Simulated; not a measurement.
# Single-point calculation of Si₂F₃

- system: Si₂F₃ (R-3c, 10 atoms in the cell)
- method: DFT PBE, scalar-relativistic, plane waves, PAW, spin-polarised

The structure was made by swapping elements on the sites of another compound; it need not be a known phase. It belongs to a series of runs on one base structure; here: corundum type (R-3c, No. 167). Figures and captions count atoms from 1; the log counts them from 0 in places.

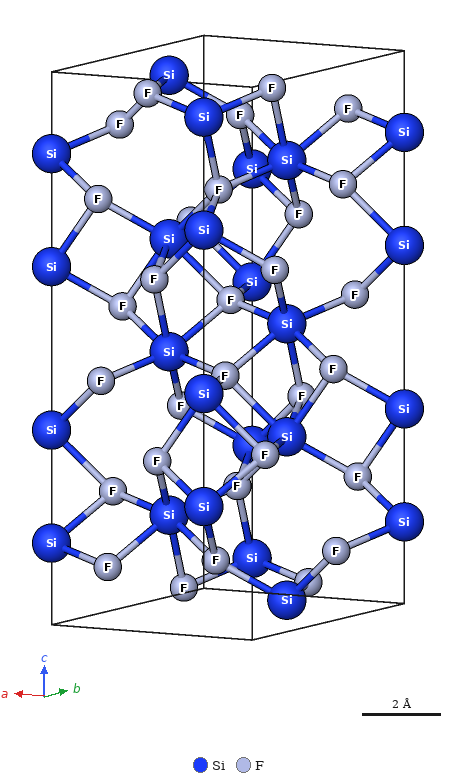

**Figure 1.** The input geometry (ball-and-stick view of the cell 3 times as large as that of the calculation, set on its symmetry axes, seen at an oblique angle).

**Input**
```yaml
crystal:
  lattice:
    - [2.7097326597, 1.5644648805, 4.9321203628]
    - [-2.7097326597, 1.5644648805, 4.9321203628]
    - [0.0, -3.1289297611, 4.9321203628]
  atoms:
    - { symbol: Si, position: [0.85218, 0.85218, 0.85218] }
    - { symbol: Si, position: [0.64782, 0.64782, 0.64782] }
    - { symbol: Si, position: [0.14782, 0.14782, 0.14782] }
    - { symbol: Si, position: [0.35218, 0.35218, 0.35218] }
    - { symbol: F, position: [0.05625, 0.44375, 0.75], spin: 1.0 }
    - { symbol: F, position: [0.75, 0.05625, 0.44375], spin: 1.0 }
    - { symbol: F, position: [0.44375, 0.75, 0.05625], spin: 1.0 }
    - { symbol: F, position: [0.94375, 0.55625, 0.25], spin: 1.0 }
    - { symbol: F, position: [0.25, 0.94375, 0.55625], spin: 1.0 }
    - { symbol: F, position: [0.55625, 0.25, 0.94375], spin: 1.0 }
basis:
  ecutwfc: 420
kpoints:
  mp_grid: { grid: [6, 6, 6] }
hamiltonian:
  xc: pbe
scf:
  occupations: { method: gaussian, width: 0.1 }
  lower_state_search: "off"
output:
  forces: true
  stress: true
  eigenvalues: true
  populations: true
magnetization:
  spin_polarized: true
```

Launch command:
```bash
dft run input.yaml --threads 1 --pin off --max-ram 2560MiB --backend cpu --events-out ev --progress --plain --runs-dir out
```

**What the program printed**
```
Engine: dft, x86_64-unknown-linux-gnu
Pseudopotentials: kind: paw
Pseudopotential: Si, paw, valence charge 4, recommended cutoff 420 eV (normal), Si.paw
Pseudopotential: F, paw, valence charge 7, recommended cutoff 420 eV (normal), F.paw
Functional definition: PBE
  parameter kappa = 0.804
  parameter beta = 0.06672455060314922
  exchange = pbe_x(kappa = kappa, mu = beta*pi^2/3)
  correlation = pbe_c(beta = beta)
Crystal: 10 atoms, lattice volume = 125.452 Å³
Basis set: ecut = 420 eV, 2447 PW (Γ), exchange–correlation on 80×80×80 points (8 copies of the dense FFT grid, shifted against one another)
Bands: 42, of which v1, the nominal top of the filled ones, is band 29 counted from 1 (28 counted from 0)
Symmetry: 12 space group operations
Space group: R-3c (ITA 167), of the structure as read, at distance tolerance 5.0e-5 Å
Magnetic group: BNS 167.103 (UNI 1333), of the structure as read, at distance tolerance 5.0e-5 Å
k-points: 32 of 216
Non-local potential: Si, projectors of the file, l = 0: 2, l = 1: 2, l = 2: 2
Non-local potential: F, projectors of the file, l = 0: 2, l = 1: 2, l = 2: 1
PAW form: soft (Blöchl's): semilocal exchange-correlation on the pseudo side does not see the compensation charge
PAW one-centre angular grid: Si, 110 points (default); XC on 64 Gauss nodes
PAW one-centre angular grid: F, 110 points (default); XC on 64 Gauss nodes
Initial density: superposition of atomic densities (chi_scale 0.1, normalization cell, long waves kept (reshape's long-wave potential 0.01 eV rms))
Starting moments: Σ|m| = 6 μB on 6 of 10 sites
Initial wavefunctions: pseudopotential atomic-orbital guess
Functional: x = pbe(κ = 0.804, μ = 0.2195149727645171), c = pbe(β = 0.06672455060314922)
iter 1 solved again at ethr=2.80e-3 eV; its pass at ethr=3.10e-3 eV (dr2=1.62e0 eV) is discarded
SCF iter   1: F=—  HF=-7382.405648 eV  |F-HF|=—  |Δ(HF+E_count)|=         —  Δρ=8.57e-2 (↑8.57e-2 ↓5.39e-2)  dr2=1.65e0  dr2_m=5.40e0  M=0.757 μB ∫|m|=1.010 μB  β_m=0.30  ethr=2.80e-3  ⟨swp⟩=1.0  Hψ=14955  notcnv=0
preconditioner: auto → Kerker (q_TF=auto, 2.399 Å⁻¹)  [metal: Δε(μ)=0.038 eV  Ē_g=10.573 eV  σ=0.100 eV  W_gap=0.21  n_scr=26 (ndim 8)  ℏωp=22.5 eV  f_vac=0.000  D(μ)=3.07/eV (n_scr^D=14)]
spin=Collinear: Kerker preconditioning applied to the charge; magnetization (m = ρ↑ − ρ↓) channel mixes plain (no charge-response kernel on spin).
SCF iter   2: F=—  HF=-7382.996613 eV  |F-HF|=—  |Δ(HF+E_count)|=   5.91e-1  Δρ=5.67e-2 (↑5.67e-2 ↓4.82e-2)  dr2=4.21e-1  dr2_m=3.09e0  M=0.632 μB ∫|m|=0.812 μB  β_m=0.30  ethr=2.80e-3  ⟨swp⟩=2.2  Hψ=3944  notcnv=0
SCF iter   3: F=—  HF=-7383.449519 eV  |F-HF|=—  |Δ(HF+E_count)|=   4.53e-1  Δρ=4.09e-2 (↑3.80e-2 ↓4.09e-2)  dr2=1.53e-1  dr2_m=1.76e0  M=0.527 μB ∫|m|=0.659 μB  β_m=0.30  ethr=7.26e-4  ⟨swp⟩=1.7  Hψ=3689  notcnv=0  defer=180
SCF iter   4: F=—  HF=-7383.679736 eV  |F-HF|=—  |Δ(HF+E_count)|=   2.30e-1  Δρ=2.98e-2 (↑2.95e-2 ↓2.98e-2)  dr2=8.61e-3  dr2_m=1.00e0  M=0.434 μB ∫|m|=0.534 μB  β_m=0.30  ethr=2.64e-4  ⟨swp⟩=2.6  Hψ=4700  notcnv=0  defer=240
SCF iter   5: F=—  HF=-7383.828123 eV  |F-HF|=—  |Δ(HF+E_count)|=   1.48e-1  Δρ=2.25e-2 (↑2.25e-2 ↓2.22e-2)  dr2=4.97e-3  dr2_m=5.73e-1  M=0.363 μB ∫|m|=0.438 μB  β_m=0.30  ethr=1.49e-5  ⟨swp⟩=2.2  Hψ=4180  notcnv=0  defer=240
SCF iter   6: F=—  HF=-7383.915186 eV  |F-HF|=—  |Δ(HF+E_count)|=   8.71e-2  Δρ=1.71e-2 (↑1.71e-2 ↓1.66e-2)  dr2=5.86e-4  dr2_m=3.27e-1  M=0.304 μB ∫|m|=0.361 μB  β_m=0.30  ethr=8.56e-6  ⟨swp⟩=2.0  Hψ=4283  notcnv=0  defer=235
SCF iter   7: F=—  HF=-7383.960081 eV  |F-HF|=—  |Δ(HF+E_count)|=   4.49e-2  Δρ=1.29e-2 (↑1.27e-2 ↓1.29e-2)  dr2=2.36e-4  dr2_m=1.88e-1  M=0.258 μB ∫|m|=0.301 μB  β_m=0.30  ethr=1.01e-6  ⟨swp⟩=2.3  Hψ=4633  notcnv=0  defer=235
Mixer restart at iter 7: flushing history
spin-set hold released at iteration 7 (site moments contracting): the magnetisation degrees of freedom join the quasi-Newton model from the next iteration; the mixer history was flushed
SCF iter   8: F=—  HF=-7383.985385 eV  |F-HF|=—  |Δ(HF+E_count)|=   2.53e-2  Δρ=9.78e-3 (↑9.68e-3 ↓9.78e-3)  dr2=1.50e-4  dr2_m=1.09e-1  M=0.220 μB ∫|m|=0.252 μB  β_m=0.65  ethr=4.08e-7  ⟨swp⟩=2.6  Hψ=4763  notcnv=0  defer=235
SCF iter   9: F=—  HF=-7384.019440 eV  |F-HF|=—  |Δ(HF+E_count)|=   3.41e-2  Δρ=3.80e-4 (↑3.80e-4 ↓3.80e-4)  dr2=1.75e-5  dr2_m=1.64e-4  M=0.080 μB ∫|m|=0.083 μB  β_m=0.82  ethr=2.59e-7  ⟨swp⟩=3.4  Hψ=6396  notcnv=0  defer=239
SCF iter  10: F=—  HF=-7384.019819 eV  |F-HF|=—  |Δ(HF+E_count)|=   3.79e-4  Δρ=1.86e-4 (↑1.86e-4 ↓1.83e-4)  dr2=7.76e-6  dr2_m=3.82e-5  M=0.058 μB ∫|m|=0.059 μB  β_m=0.91  ethr=3.01e-8  ⟨swp⟩=2.6  Hψ=4396  notcnv=0  defer=255
SCF iter  11: F=—  HF=-7384.020004 eV  |F-HF|=—  |Δ(HF+E_count)|=   1.85e-4  Δρ=8.72e-5 (↑8.45e-5 ↓8.72e-5)  dr2=2.27e-6  dr2_m=8.03e-6  M=0.031 μB ∫|m|=0.031 μB  β_m=0.96  ethr=1.34e-8  ⟨swp⟩=3.1  Hψ=5071  notcnv=0  defer=265
SCF iter  12: F=—  HF=-7384.020069 eV  |F-HF|=—  |Δ(HF+E_count)|=   6.55e-5  Δρ=6.20e-5 (↑5.89e-5 ↓6.20e-5)  dr2=9.24e-6  dr2_m=3.46e-7  M=0.006 μB ∫|m|=0.006 μB  β_m=0.74  ethr=3.91e-9  ⟨swp⟩=3.0  Hψ=5713  notcnv=0  defer=278
iter 13 did not close the SCF: its close was put off for a magnetic moment that had not settled (scf_convergence_deferred on its scf_iter line)
SCF iter  13: F=-7384.020069 eV  HF=-7384.020069 eV  |F-HF|=1.03e-7  |Δ(HF+E_count)|=   5.19e-8  Δρ=4.67e-6 (↑4.67e-6 ↓4.16e-6)  dr2=5.50e-8  dr2_m=1.55e-8  M=0.001 μB ∫|m|=0.001 μB  β_m=0.87  ethr=1.72e-10  ⟨swp⟩=8.7  Hψ=14531  notcnv=0
iter 14 did not close the SCF: its close was put off for a magnetic moment that had not settled (scf_convergence_deferred on its scf_iter line)
SCF iter  14: F=-7384.020069 eV  HF=-7384.020069 eV  |F-HF|=2.69e-8  |Δ(HF+E_count)|=   1.10e-7  Δρ=2.39e-6 (↑2.39e-6 ↓2.03e-6)  dr2=2.15e-8  dr2_m=3.42e-9  M=0.000 μB ∫|m|=0.000 μB  β_m=0.94  ethr=9.48e-11  ⟨swp⟩=2.0  Hψ=8472  notcnv=0
iter 15 did not close the SCF: its close was put off for a magnetic moment that had not settled (scf_convergence_deferred on its scf_iter line)
SCF iter  15: F=-7384.020069 eV  HF=-7384.020069 eV  |F-HF|=9.34e-10  |Δ(HF+E_count)|=   3.97e-8  Δρ=6.61e-7 (↑5.12e-7 ↓6.61e-7)  dr2=1.51e-9  dr2_m=2.57e-10  M=0.000 μB ∫|m|=0.000 μB  β_m=0.97  ethr=3.70e-11  ⟨swp⟩=2.9  Hψ=9055  notcnv=0
SCF iter  16: F=-7384.020069 eV  HF=-7384.020069 eV  |F-HF|=1.07e-10  |Δ(HF+E_count)|=   2.12e-9  Δρ=2.07e-7 (↑1.59e-7 ↓2.07e-7)  dr2=5.22e-11  dr2_m=3.27e-11  M=0.000 μB ∫|m|=0.000 μB  ethr=2.61e-12  ⟨swp⟩=1.0  Hψ=6803  notcnv=0
WARN: the starting moments were not kept: the SCF closed with an absolute magnetisation of 2.6e-5 μB, where they sum to 6 μB in size (6 sites). That is at most 0.1 of that sum. Measured as dr2_m measures the in/out step, that magnetisation stands 3.2e-11 eV from none, at or under the dr2_threshold of 1.0e-7 eV: it is no larger than a step whose dr2_m would equal this threshold. The system may hold no moment; this SCF shows only that its start led to no more than that. To try another start: raise the starting moments (crystal.atoms[].spin, magnetization.per_species, magnetization.initial_magnetization, or on a non-collinear deck that types none of these the spinor_matrix: blocks that start its atoms; where the total moment is fixed, keep their sum and leave initial_magnetization as it is; typed ones take the place of any that the run laid by itself, positive ones on a crystal's lanthanoids without a Hubbard term where scf.initial_density.shell_occupations: [] is typed) or, if the notice of its spin-set hold's release reads "site moments contracting" or "site moments show no strong build", lengthen the hold (scf.mixing.spin_hold: { on: { confirm: 4 } }). Each may lead to a state that holds a moment. A second SCF, from the converged charge density, with the starting moments and any scf.initial_density.shell_occupations laid on it anew, would have followed, and was not run: the deck does not ask for one (magnetization.retry_lost_moments is false, the default). To let it run, set magnetization.retry_lost_moments: true and run the deck again, where that key's refused combinations let it; where memory then withholds it, that run's warning says so.
SCF 1 converged in 16 iterations: F = -7384.020069 eV  dr2 = 5.22e-11
  greatest PAW one-centre occupation: 0.944 electrons in one spin orbital (limit 2), on the F atom at site 9 (counted from 0), in its partial waves of l = 0
```

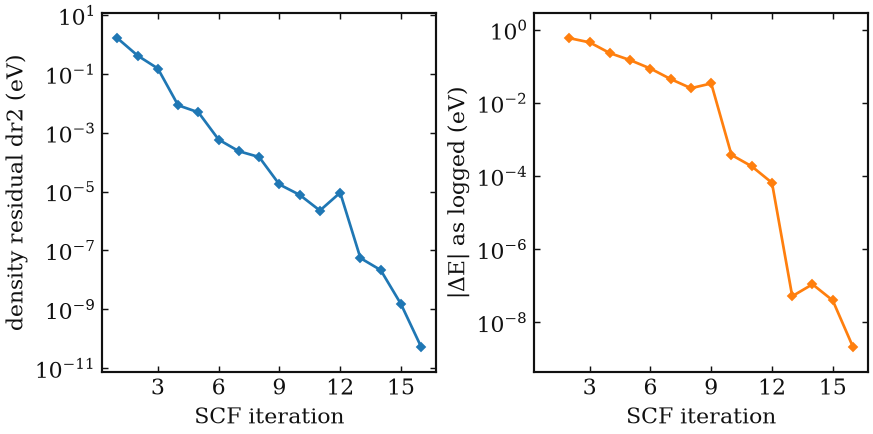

**Figure 2.** Convergence of the self-consistent field: density residual dr2 and size of the energy change against the SCF iteration. The residual comes down, with one marked jump up, by a factor of about 4, at step 12.

```
SCF converged after 16 iterations
Magnetization: 0.0000 μB (29.0000 up, 29.0000 down)
Absolute magnetization: 0.0000 μB (∫|ρ↑−ρ↓|, with the PAW one-centre terms)
Spin contamination: 0.0000 ħ² per cell (⟨S²⟩ above its minimum at these occupations)
Per-site moments (μB) at R_I (Å): [(6.171136400638575e-7, 0.8711988180847163), (6.171136400580742e-7, 0.8711988180847158), (6.171136400697169e-7, 0.8711988180847162), (6.171136401146201e-7, 0.8711988180847162), (3.9613048792793646e-7, 0.8711988180847162), (3.96130487849169e-7, 0.8711988180847162), (3.961304880210042e-7, 0.8711988180847162), (3.9613048788148094e-7, 0.8711988180847158), (3.961304879449085e-7, 0.8711988180847158), (3.961304880320666e-7, 0.8711988180847162)]
Free energy (F): -7384.020069 eV
Harris-Foulkes:  -7384.020069 eV  (|F-HF|=1.07e-10)
Internal energy: -7383.995316 eV  (E = F + TS)
E sigma→0 (E₀):  -7384.007693 eV
Entropy (-TS):   -0.024753 eV (-2.475 meV/atom)
Fermi energy:    8.848497 eV
--- Per-component energies (eV) ---
  E_band       = -178.876375
  E_kinetic    = 1402.145735
  E_local      = -3822.791721  (includes V_loc(G=0)·N_el)
  E_nonlocal   = 550.683588
  E_hartree    = 1445.962043
  E_xc         = -702.257498
  E_vxc        = -803.142802  (∫ρ·V_xc dr)
  E_paw        = -3245.753011  (= ΣΔE_a)
  E_vpaw       = -397.707710  (= ΣTr[D̂ρ^β])
  E_aug_tail   = 0.012218  (compensation charges beyond the density's cutoff)
  E_ewald      = -3011.996669
  E_smearing   = -0.024753  (= −TS)
  E_closure    = 0.000000  (closes the sum)
  Σ components = -7384.020069   (vs F -7384.020069, Δ=0.00e0)
--- Forces (eV/Å), atoms counted from 1 ---
  atom   1  Si     0.00000000    -0.00000000     0.32185310
  atom   2  Si     0.00000000     0.00000000    -0.32185310
  atom   3  Si    -0.00000000     0.00000000    -0.32185310
  atom   4  Si    -0.00000000    -0.00000000     0.32185310
  atom   5  F      0.56477607    -0.00000000     0.00000000
  atom   6  F     -0.28238803     0.48911042     0.00000000
  atom   7  F     -0.28238803    -0.48911042    -0.00000000
  atom   8  F     -0.56477607     0.00000000    -0.00000000
  atom   9  F      0.28238803    -0.48911042    -0.00000000
  atom  10  F      0.28238803     0.48911042     0.00000000
  max |Σ_I F_I| component: 2.31e-18 eV/Å
--- Stress (GPa, compression-positive) ---
       28.708112       0.000000       0.000000
        0.000000      28.708112       0.000000
        0.000000       0.000000      23.033053
  P = ⅓ Tr σ = 26.8164 GPa (268.164 kbar)
--- Band table (eV; the first three rows and the last of 64) ---
  k-point 0 ↑: bands = ["-18.6987", "-18.1632", "-18.1140", "-18.1140", "-18.0268", "-18.0268", "-3.6204", "-2.9576", "-1.8876", "-1.8876", "-1.2946", "-1.2501", "-0.7555", "-0.7555", "-0.2822", "0.1944", "0.1944", "0.4861", "0.4861", "0.9077", "0.9173", "0.9173", "1.0000", "1.0000", "1.1929", "5.6565", "6.3183", "7.1000", "8.3426", "9.0078", "9.0078", "10.7753", "10.7753", "10.8714", "11.3199", "11.5142", "11.5142", "12.3552", "12.3552", "12.3758", "15.7906", "16.1276"]
  k-point 1 ↑: bands = ["-18.6593", "-18.1773", "-18.1238", "-18.1170", "-18.0415", "-18.0301", "-3.5210", "-3.0071", "-2.2248", "-1.6281", "-1.4708", "-0.8759", "-0.8174", "-0.4578", "-0.3615", "-0.0695", "0.1894", "0.3424", "0.4100", "0.4983", "0.8017", "0.8278", "1.0062", "1.0095", "2.2382", "5.5621", "6.1912", "6.8377", "8.2603", "9.2337", "9.3991", "10.3631", "10.6746", "11.1900", "11.3271", "11.5690", "11.6108", "12.2107", "12.2782", "12.5056", "15.3555", "15.8369"]
  k-point 2 ↑: bands = ["-18.5520", "-18.2669", "-18.1178", "-18.1061", "-18.0733", "-18.0443", "-3.2460", "-2.9626", "-2.6537", "-1.8699", "-1.1081", "-0.9745", "-0.7871", "-0.3727", "-0.1151", "-0.0260", "0.0451", "0.2011", "0.2994", "0.3469", "0.7237", "0.7704", "0.9795", "0.9828", "3.4742", "5.4551", "5.6269", "6.1653", "8.7813", "9.4945", "9.7628", "10.2815", "10.4640", "10.8410", "11.3726", "11.6824", "11.9674", "11.9920", "12.3558", "12.7657", "14.8645", "15.0706"]
  k-point 31 ↓: bands = ["-18.4399", "-18.4399", "-18.0715", "-18.0715", "-18.0715", "-18.0715", "-2.8603", "-2.8603", "-1.9494", "-1.9494", "-1.1894", "-1.1894", "-1.1894", "-1.1894", "-0.0964", "-0.0964", "0.1701", "0.1701", "0.1701", "0.1701", "0.8946", "0.8946", "0.8946", "0.8946", "4.2227", "4.2227", "6.3613", "6.3613", "9.8357", "9.8357", "10.1126", "10.1126", "10.1126", "10.1126", "11.8232", "11.8232", "11.8232", "11.8232", "11.8267", "11.8267", "15.0875", "15.0875"]
--- Löwdin populations: 10 sites ---
  site symbol       q [e]    m [muB]
     0     Si      3.3271     0.0000
     1     Si      3.3271     0.0000
     2     Si      3.3271     0.0000
     3     Si      3.3271     0.0000
     4      F      7.3930     0.0000
     5      F      7.3930     0.0000
     6      F      7.3930     0.0000
     7      F      7.3930     0.0000
     8      F      7.3930     0.0000
     9      F      7.3930     0.0000
  spilling = 0.005750 (of n_electrons = 58.000000)
```

**File populations.tsv**
```
# site	symbol	l	j	q_up	q_dn
# orbitals = lowdin
# n_electrons = 58.000000
# spilling = 0.005750
0	Si	0_3S	-	0.918427	0.918427
0	Si	1_3P	-	0.745139	0.745138
1	Si	0_3S	-	0.918427	0.918427
1	Si	1_3P	-	0.745139	0.745138
2	Si	0_3S	-	0.918427	0.918427
2	Si	1_3P	-	0.745139	0.745138
3	Si	0_3S	-	0.918427	0.918427
3	Si	1_3P	-	0.745139	0.745138
4	F	0_2S	-	0.961729	0.961728
4	F	1_2P	-	2.734768	2.734768
5	F	0_2S	-	0.961729	0.961728
5	F	1_2P	-	2.734768	2.734768
6	F	0_2S	-	0.961729	0.961728
6	F	1_2P	-	2.734768	2.734768
7	F	0_2S	-	0.961729	0.961728
7	F	1_2P	-	2.734768	2.734768
8	F	0_2S	-	0.961729	0.961728
8	F	1_2P	-	2.734768	2.734768
9	F	0_2S	-	0.961729	0.961728
9	F	1_2P	-	2.734768	2.734768
```

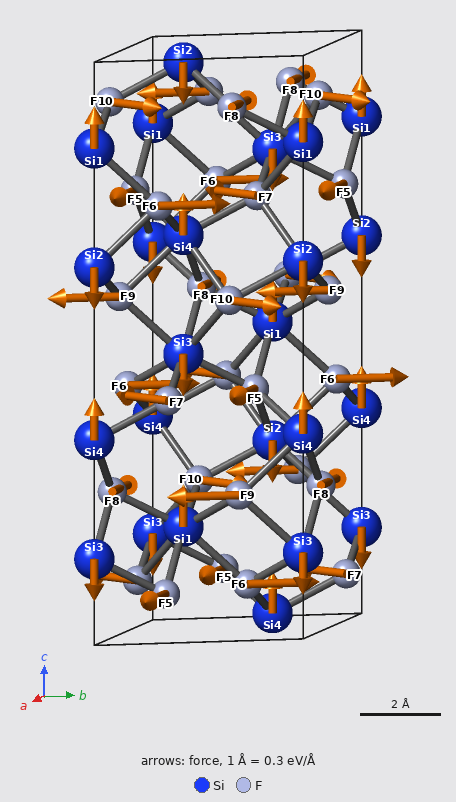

**Figure 3.** Forces on the atoms as orange arrows (ball-and-stick view of the cell 3 times as large as that of the calculation, set on its symmetry axes, seen slightly off an axis; atoms are numbered from 1 in the order of the input). The largest act on all 6 F atoms (0.56 eV/Å); all 4 Si atoms (0.32 eV/Å). The geometry is not a stationary point of this energy.

**Summary**

- outcome: converged
- space group (tolerance 0.01 Å): R-3c (167)
- electrons treated: 58
- free energy: −7384.0201 eV
- Fermi energy: 8.848 eV
- gap on the k-point mesh: none (metallic)
- net moment of the cell: 0.00 μB
- integrated absolute moment: 0.00 μB
- pressure: 26.82 GPa
- largest force (length of the vector): 0.565 eV/Å
- hardware: 1 thread of Intel Xeon (Granite Rapids), 192 GiB of memory available, shared host
- wall time: 18 s
- peak memory: 0.56 GiB

The program warns: some starting moments were not kept. The cell is under a pressure of 27 GPa at this level, so it is not at its equilibrium volume.
